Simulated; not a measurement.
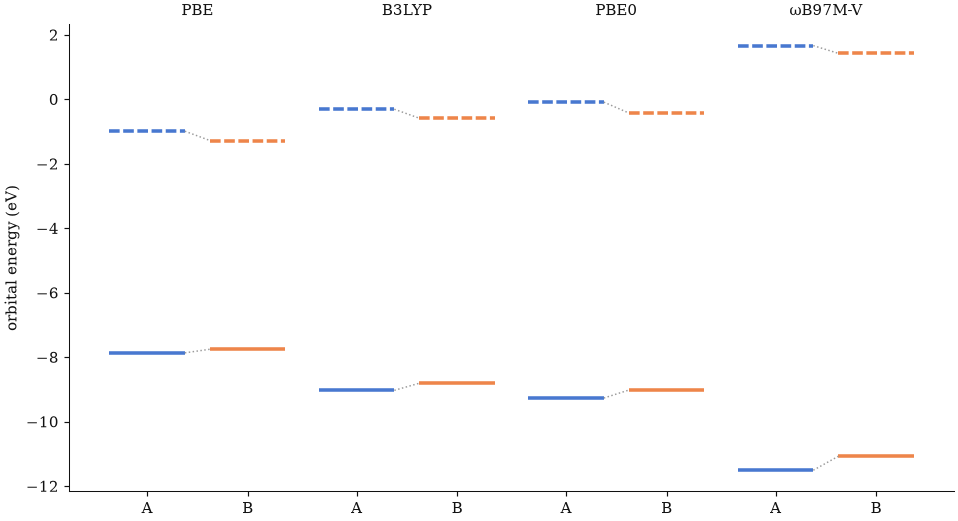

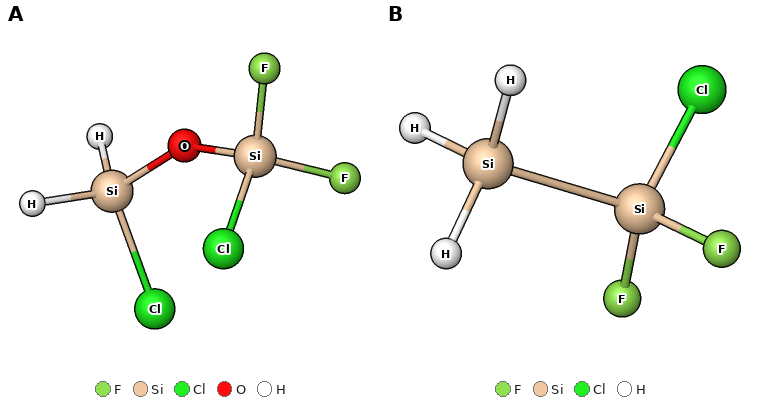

One change: A, Si₂H₂OCl₂F₂ (SMILES F[Si](F)(Cl)O[SiH2]Cl), becomes B, Si₂H₃ClF₂ (SMILES F[Si](F)([SiH3])Cl). SiH₂OCl (bound through O) on Si is replaced by SiH₃. HOMO (solid) and LUMO (dashed) computed in def2-TZVPP at PBE0-D4/def2-TZVP geometries, both minima by their frequencies, gas phase. Empty levels above zero depend strongly on the basis.

**What does the change do to HOMO and LUMO?**

PBE: the HOMO rises by 0.11 eV, the LUMO falls by 0.29 eV, and the separation goes from 6.88 to 6.47 eV. B3LYP: the HOMO rises by 0.22 eV, the LUMO falls by 0.28 eV, and the separation goes from 8.72 to 8.22 eV. PBE0: the HOMO rises by 0.25 eV, the LUMO falls by 0.34 eV, and the separation goes from 9.18 to 8.59 eV. ωB97M-V: the HOMO rises by 0.44 eV, the LUMO falls by 0.24 eV, and the separation goes from 13.17 to 12.50 eV.

**Do the functionals agree on the effect?**

They agree on the direction for both levels; the HOMO shift lies between 0.11 and 0.44 eV and the LUMO shift between −0.34 and −0.24 eV, while the separations themselves differ by up to 6.3 eV between functionals.

Known limits of this run: one conformer of each flexible molecule.
